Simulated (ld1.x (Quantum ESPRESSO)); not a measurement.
# An ultrasoft potential for beryllium, from input to tests

Aim: build the potential from the settings below, then test how well it stands in for the atom: other configurations, scattering, ghost states and the plane-wave cutoff that it needs.

Method: ld1.x (Quantum ESPRESSO) 7.5, PBE, scalar-relativistic.

## 1. The atom and the settings

Typed settings, in words:

```
element                 : beryllium (Be, Z = 4)
type                    : ultrasoft
frozen core             : none
valence charge          : 4
reference configuration : 1s2 2s1.5 2p0 (charge +0.5)
partial waves           : 1s (bound): rcut 0.65, rcutus 0.85 bohr; 2s (bound): rcut 0.65, rcutus 0.85 bohr; 2p (bound, empty): rcut 3.25, rcutus 4.35 bohr; 2p channel at 0.8 Ry: rcut 3.25, rcutus 4.35 bohr; 3d channel at -0.05 Ry: rcut 3.45, rcutus 4.10 bohr
local potential         : all-electron potential smoothed inside 1.10 bohr (lloc = -1)
core correction         : not asked for
augmentation charge     : PSQ, radius 0.50 bohr
```

The nodes and maxima of the atom's own shells, from an earlier all-electron run, set the scale for the radii.

All-electron outer shells of the reference configuration (PBE, scalar-relativistic, ld1.x):

```tsv
shell	level (eV)	outermost node (bohr)	outermost maximum (bohr)
1s	-111.59	–	0.27
2s	-9.50	0.59	1.97
2p	-5.67	–	2.07
```

## 2. The generation run

Be.in reads:

```
 &input
   title='Be', zed=4., rel=1, dft='PBE', iswitch=3,
   config='[He] 2s1.5 2p0 3d-2',
   nld=3, rlderiv=4.70, eminld=-10.0, emaxld=5.0, deld=0.04
 /
 &inputp
   pseudotype=3, tm=.true., lloc=-1, rcloc=1.10,
   nlcc=.false.,
   which_augfun='PSQ', rmatch_augfun=0.50,
   file_pseudopw='Be.UPF', file_wfcaegen='ae.wfc', file_wfcncgen='nc.wfc', file_beta='beta', file_chi='chi', file_wfcusgen='us.wfc'
 /
5
1S  1  0   2.00   0.00  0.65  0.85  0.0
2S  2  0   1.50   0.00  0.65  0.85  0.0
2P  2  1   0.00   0.00  3.25  4.35  0.0
2P  2  1   0.00   0.80  3.25  4.35  0.0
3D  3  2  -2.00  -0.05  3.45  4.10  0.0
 &test
   configts(1)='1s2 2s1.5 2p0'
 /
```

Launch:

```sh
$ ld1.x < Be.in > Be.out
```

What the program wrote to Be.out (without the banner and most projector matrices):

```text
     Program LD1 v.7.5

     !!!!!!!!!!!!!!!!!!! WARNING !!!!!!!!!!!!!!!!!!!!!!!
     Message from routine ld1_readin:
     US requires at least two energies per channel 3D
     !!!!!!!!!!!!!!!!!!!!!!!!!!!!!!!!!!!!!!!!!!!!!!!!!!!
     --------------------------- All-electron run ----------------------------

     Be
     scalar relativistic calculation

     atomic number is  4.00
     dft =PBE   lsd =0 sic =0 latt =0  beta=0.20 tr2=1.0E-14
     Exchange-correlation= PBE
                           (   1   4   3   4   0   0   0)
     mesh =1041 r(mesh) = 100.85720 a.u. xmin = -7.00 dx = 0.01250
     1 Ry =  13.60569312 eV, c = 137.03599908

     n l     nl                  e(Ry)          e(Ha)          e(eV)
     1 0     1S 1( 2.00)        -8.2019        -4.1010      -111.5927
     2 0     2S 1( 1.50)        -0.6981        -0.3490        -9.4980
     2 1     2P 1( 0.00)        -0.4167        -0.2083        -5.6694

     final scf error:  2.3E-15 reached in  19 iterations

     Etot =     -28.989532 Ry,     -14.494766 Ha,    -394.422676 eV

     Ekin =      28.873242 Ry,      14.436621 Ha,     392.840474 eV
     Encl =     -65.626671 Ry,     -32.813336 Ha,    -892.896351 eV
     Eh   =      12.987756 Ry,       6.493878 Ha,     176.707418 eV
     Exc  =      -5.223859 Ry,      -2.611929 Ha,     -71.074217 eV

     normalization and overlap integrals

     s(1S/1S) =  1.000000  <r> =   0.4204  <r2> =    0.2411  r(max) =   0.2661
     s(2S/2S) =  1.000000  <r> =   2.4288  <r2> =    7.0014  r(max) =   1.9664
     s(2P/2P) =  1.000000  <r> =   2.6941  <r2> =    8.9931  r(max) =   2.0672

     ------------------------ End of All-electron run ------------------------

     --------------------- Generating US pseudopotential ---------------------

      Generating local potential from pseudized AE potential:
      Matching radius rcloc =   1.1000

      Local pseudo, rcloc= 1.093 Estimated cut-off energy=    20.52 Ry
      Wfc-us  1S rcutus= 0.851  Estimated cut-off energy=    70.99 Ry
      Wfc-us  2S rcutus= 0.851  Estimated cut-off energy=   154.34 Ry
      Wfc-us  2P rcutus= 4.322  Estimated cut-off energy=     4.38 Ry
      Wfc-us  2P rcutus= 4.322  Estimated cut-off energy=     4.65 Ry
      Wfc-us  3D rcutus= 4.111  Estimated cut-off energy=     6.24 Ry

     Q pseudized with Bessel functions
     Expected ecutrho=    1468.9357 due to l1=  2   l2=  2

     ------------------- End of pseudopotential generation -------------------

     [... the all-electron block is printed once more ...]


     Computing logarithmic derivative in   4.68786
     Computing logarithmic derivative in   4.68786
     Computing the partial wave expansion
     R is outside the sphere for l=    0 j= 0.00
     R is outside the sphere for l=    0 j= 0.00
     R is outside the sphere for l=    1 j= 0.00
     R is outside the sphere for l=    1 j= 0.00
     R is outside the sphere for l=    2 j= 0.00

     ---------------------- Testing the pseudopotential ----------------------

     Be
     scalar relativistic calculation

     atomic number is  4.00   valence charge is  4.00
     dft =PBE   lsd =0 sic =0 latt =0  beta=0.20 tr2=1.0E-14
     mesh =1041 r(mesh) = 100.85720 xmin = -7.00 dx = 0.01250

     n l     nl             e AE (Ry)        e PS (Ry)    De AE-PS (Ry)
     1 0     1S   1( 2.00)       -8.20191       -8.20181       -0.00010
     2 0     2S   1( 1.50)       -0.69809       -0.69808       -0.00001
     2 1     2P   1( 0.00)       -0.41669       -0.41668       -0.00001

     eps = 7.0E-15  iter =  5

     Etot =     -28.989532 Ry,     -14.494766 Ha,    -394.422676 eV
     Etotps =   -28.839838 Ry,     -14.419919 Ha,    -392.385992 eV

     Ekin =      11.867708 Ry,       5.933854 Ha,     161.468397 eV
     Encl =     -50.624300 Ry,     -25.312150 Ha,    -688.778691 eV
     Ehrt =      12.818741 Ry,       6.409370 Ha,     174.407850 eV
     Ecxc =      -5.113892 Ry,      -2.556946 Ha,     -69.578039 eV
     Epseu=       2.211904 Ry,       1.105952 Ha,      30.094490 eV

     ---------------------- End of pseudopotential test ----------------------
```

Run time: 1.8 s. Hardware: 1 thread of AMD EPYC 9R45, shared host. (Generation and the later configuration tests together.)

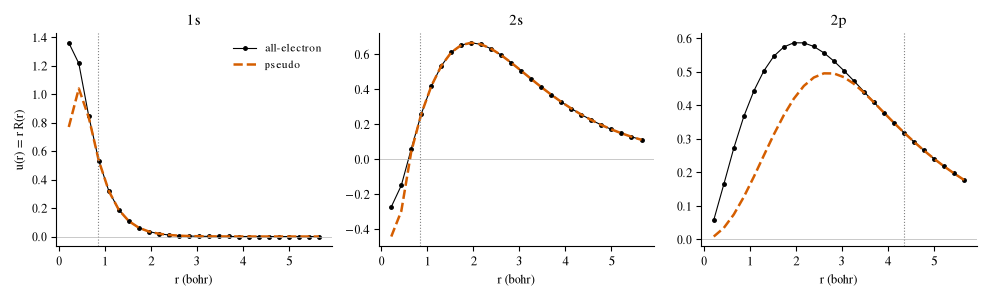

Bound waves of the atom and their pseudo partners (1s, 2s, 2p), with the matching radii dotted. The curves join 26 sampled radii.

## 3. Configuration tests

Be.test.in reads:

```
 &input
   title='Be', zed=4., rel=1, dft='PBE', iswitch=2,
   config='[He] 2s1.5 2p0 3d-2'
 /
 &test
   file_pseudo='Be.UPF', nconf=8,
   configts(1)='1s2 2s1.5 2p0',
   configts(2)='1s2 2s2 2p0',
   configts(3)='1s2 2s1 2p0',
   configts(4)='1s2 2s0 2p0',
   configts(5)='1s2 2s0 2p1',
   configts(6)='1s1 2s2 2p0',
   configts(7)='1s2 2s1 2p1',
   configts(8)='1s2 2s0 2p2'
 /
```

Launch:

```sh
$ ld1.x < Be.test.in > Be.test.out
```

Be.test.out, the pseudopotential blocks, each with the warnings that came before it:

```text
     ---------------------- Testing the pseudopotential ----------------------

     Be
     scalar relativistic calculation

     atomic number is  4.00   valence charge is  4.00
     dft =PBE   lsd =0 sic =0 latt =0  beta=0.20 tr2=1.0E-14
     mesh =1041 r(mesh) = 100.85720 xmin = -7.00 dx = 0.01250

     n l     nl             e AE (Ry)        e PS (Ry)    De AE-PS (Ry)
     1 0     1S   1( 2.00)       -8.20191       -8.20181       -0.00010
     2 0     2S   1( 1.50)       -0.69809       -0.69808       -0.00001
     2 1     2P   1( 0.00)       -0.41669       -0.41668       -0.00001

     eps = 7.0E-15  iter =  5

     Etot =     -28.989532 Ry,     -14.494766 Ha,    -394.422676 eV
     Etotps =   -28.839838 Ry,     -14.419919 Ha,    -392.385992 eV

     Ekin =      11.867708 Ry,       5.933854 Ha,     161.468397 eV
     Encl =     -50.624300 Ry,     -25.312150 Ha,    -688.778691 eV
     Ehrt =      12.818741 Ry,       6.409370 Ha,     174.407850 eV
     Ecxc =      -5.113892 Ry,      -2.556946 Ha,     -69.578039 eV
     Epseu=       2.211904 Ry,       1.105952 Ha,      30.094490 eV

     ---------------------- End of pseudopotential test ----------------------

     ---------------------- Testing the pseudopotential ----------------------

     Be
     [...]
     n l     nl             e AE (Ry)        e PS (Ry)    De AE-PS (Ry)
     1 0     1S   1( 2.00)       -7.80651       -7.80686        0.00035
     2 0     2S   1( 2.00)       -0.41231       -0.41233        0.00002
     2 1     2P   1( 0.00)       -0.14836       -0.14820       -0.00016

     eps = 1.0E-15  iter =  6

     Etot =     -29.265949 Ry,     -14.632974 Ha,    -398.183517 eV
     Etotps =   -29.116259 Ry,     -14.558130 Ha,    -396.146887 eV
     dEtot_ae =      -0.276417 Ry
     dEtot_ps =      -0.276421 Ry,   Delta E=       0.000004 Ry

     [...]
     ---------------------- End of pseudopotential test ----------------------

     ---------------------- Testing the pseudopotential ----------------------

     Be
     [...]
     n l     nl             e AE (Ry)        e PS (Ry)    De AE-PS (Ry)
     1 0     1S   1( 2.00)       -8.65727       -8.65674       -0.00053
     2 0     2S   1( 1.00)       -1.00697       -1.00693       -0.00004
     2 1     2P   1( 0.00)       -0.71855       -0.71949        0.00094

     eps = 4.3E-16  iter =  7

     Etot =     -28.563987 Ry,     -14.281994 Ha,    -388.632846 eV
     Etotps =   -28.414304 Ry,     -14.207152 Ha,    -386.596305 eV
     dEtot_ae =       0.425545 Ry
     dEtot_ps =       0.425534 Ry,   Delta E=       0.000011 Ry

     [...]
     ---------------------- End of pseudopotential test ----------------------

     ---------------------- Testing the pseudopotential ----------------------

     Be
     [...]
     n l     nl             e AE (Ry)        e PS (Ry)    De AE-PS (Ry)
     1 0     1S   1( 2.00)       -9.72259       -9.72315        0.00056
     2 0     2S   1( 0.00)       -1.53571       -1.53621        0.00050
     2 1     2P   1( 0.00)       -1.27415       -1.27436        0.00021

     eps = 8.0E-15  iter =  5

     Etot =     -27.244797 Ry,     -13.622399 Ha,    -370.684353 eV
     Etotps =   -27.095051 Ry,     -13.547526 Ha,    -368.646954 eV
     dEtot_ae =       1.744735 Ry
     dEtot_ps =       1.744787 Ry,   Delta E=      -0.000053 Ry

     [...]
     ---------------------- End of pseudopotential test ----------------------

     Warning: n=2, l=1 expected 0 nodes, found 1
     ---------------------- Testing the pseudopotential ----------------------

     Be
     [...]
     n l     nl             e AE (Ry)        e PS (Ry)    De AE-PS (Ry)
     1 0     1S   1( 2.00)       -8.69537       -8.52230       -0.17308  !
     2 0     2S   1( 0.00)       -1.01051       -0.98754       -0.02297  !
     2 1     2P   1( 1.00)       -0.72432       -0.74430        0.01998  !

     eps = 4.0E-15  iter = 14

     Etot =     -28.276661 Ry,     -14.138331 Ha,    -384.723579 eV
     Etotps =   -28.150191 Ry,     -14.075095 Ha,    -383.002859 eV
     dEtot_ae =       0.712870 Ry
     dEtot_ps =       0.689648 Ry,   Delta E=       0.023223 Ry

     [...]
     ---------------------- End of pseudopotential test ----------------------

     ---------------------- Testing the pseudopotential ----------------------

     Be
     [...]
     n l     nl             e AE (Ry)        e PS (Ry)    De AE-PS (Ry)
     1 0     1S   1( 1.00)      -11.12149      -10.97725       -0.14425  !
     2 0     2S   1( 2.00)       -1.32596       -1.32681        0.00085
     2 1     2P   1( 0.00)       -1.03401       -1.24773        0.21372  !

     eps = 6.7E-15  iter = 11

     Etot =     -19.837384 Ry,      -9.918692 Ha,    -269.901353 eV
     Etotps =   -19.741025 Ry,      -9.870512 Ha,    -268.590327 eV
     dEtot_ae =       9.152148 Ry
     dEtot_ps =       9.098814 Ry,   Delta E=       0.053335 Ry

     [...]
     ---------------------- End of pseudopotential test ----------------------

     ---------------------- Testing the pseudopotential ----------------------

     Be
     [...]
     n l     nl             e AE (Ry)        e PS (Ry)    De AE-PS (Ry)
     1 0     1S   1( 2.00)       -7.91087       -7.82575       -0.08512  !
     2 0     2S   1( 1.00)       -0.45311       -0.44312       -0.00999  !
     2 1     2P   1( 1.00)       -0.18631       -0.19186        0.00555  !

     eps = 4.8E-16  iter = 12

     Etot =     -29.000445 Ry,     -14.500222 Ha,    -394.571149 eV
     Etotps =   -28.857950 Ry,     -14.428975 Ha,    -392.632411 eV
     dEtot_ae =      -0.010913 Ry
     dEtot_ps =      -0.018112 Ry,   Delta E=       0.007199 Ry

     [...]
     ---------------------- End of pseudopotential test ----------------------

     ---------------------- Testing the pseudopotential ----------------------

     Be
     [...]
     n l     nl             e AE (Ry)        e PS (Ry)    De AE-PS (Ry)
     1 0     1S   1( 2.00)       -8.00017       -7.76574       -0.23443  !
     2 0     2S   1( 0.00)       -0.48384       -0.45108       -0.03276  !
     2 1     2P   1( 2.00)       -0.21601       -0.21555       -0.00046

     eps = 3.8E-15  iter = 15

     Etot =     -28.732990 Ry,     -14.366495 Ha,    -390.932240 eV
     Etotps =   -28.614658 Ry,     -14.307329 Ha,    -389.322254 eV
     dEtot_ae =       0.256542 Ry
     dEtot_ps =       0.225181 Ry,   Delta E=       0.031362 Ry

     [...]
     ---------------------- End of pseudopotential test ----------------------
```

Energies count from the reference configuration 1s2 2s1.5 2p0; the error is all-electron less pseudo. A star marks tests that logged a warning.

| valence configuration | charge | ΔE all-electron (eV) | error AE − PS (meV) |
| --- | --- | --- | --- |
| 1s2 2s2 2p0 | 0 | -3.761 | +0.1 |
| 1s2 2s1 2p0 | +1 | 5.790 | +0.1 |
| 1s2 2s0 2p0 | +2 | 23.738 | -0.7 |
| 1s2 2s0 2p1 * | +1 | 9.699 | +316 |
| 1s1 2s2 2p0 | +1 | 124.521 | +726 |
| 1s2 2s1 2p1 | 0 | -0.148 | +98 |
| 1s2 2s0 2p2 | 0 | 3.490 | +427 |

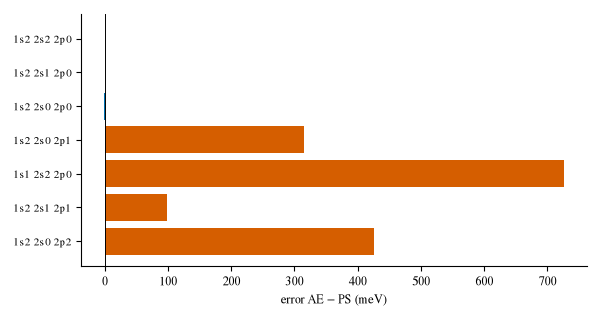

Error of the potential in each test configuration.

## 4. Logarithmic derivatives

Taken from the files of the generation run. The phase is arctan(r·u′/u) with u = r·R, unwrapped, with energies in Ry. A pole is an energy at which the radial function vanishes at the test radius. The pseudo phase is shifted by a multiple of π to meet the all-electron one at the reference energy. Levels narrower than the energy grid can be missing from the poles. Left out: d, where the overlap operator is not positive , so their phases aren't trusted. The last column is the largest difference on the grid between −1 and +1 Ry.

```tsv
channel	radius (bohr)	reference (Ry)	poles AE	poles PS	window around the reference with phases within 0.05 rad (Ry)	largest difference near zero (rad)
s	4.69	-0.70	-0.63, 1.08, 3.78	-0.63, 1.08, 3.73	below 2.2	0.002
p	4.69	-0.42	-0.32, 1.14, 3.52	-0.32, 1.13, 2.90	below 0.2	0.056
```

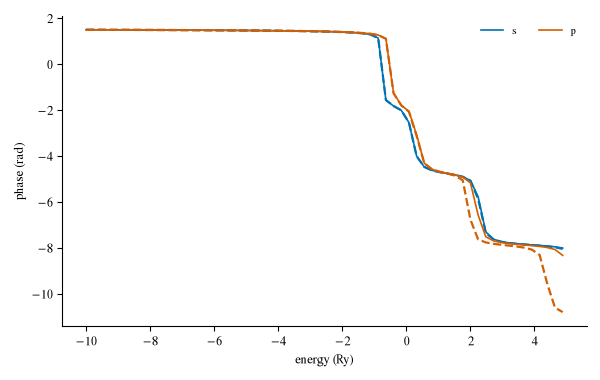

All-electron (solid) and pseudo (dashed) phases against energy.

## 5. Plane-wave convergence, by spherical Bessel functions

This step uses the generator's waves and projectors in a separate script. Basis: spherical Bessel functions vanishing at 20 bohr, q² up to the cutoff; potential fixed at the reference.

No cutoffs are read. The overlap operator is not positive in d (lowest eigenvalue -20.314), so the test is not defined there. The ghost test is not conclusive.

## 6. What came out

```
                                                quantity                      value
                                                 cutoffs             not determined
                                            bound ghosts             not determined
                            largest test error (AE − PS)  +726 meV, for 1s1 2s2 2p0
largest phase difference near zero energy, channels read                  0.056 rad
         lowest eigenvalue of the overlap (Bessel basis)                -20.314 (d)
               density cutoff estimated by the generator                    1469 Ry
```

**Reading.** The overlap operator is not positive definite in d, so a plane-wave run would break down once the basis is large enough. The worst unpolarised test, 1s1 2s2 2p0, is off by 726 meV on 124.5 eV; by total energies transferability rates as poor. That test lies far up in energy; among those under 40 eV, nearer to bonding, the largest error is 427 meV. No cutoffs are read. Ghosts could not be judged. Near zero energy the largest phase difference among the channels read is 0.06 rad, in the p channel.
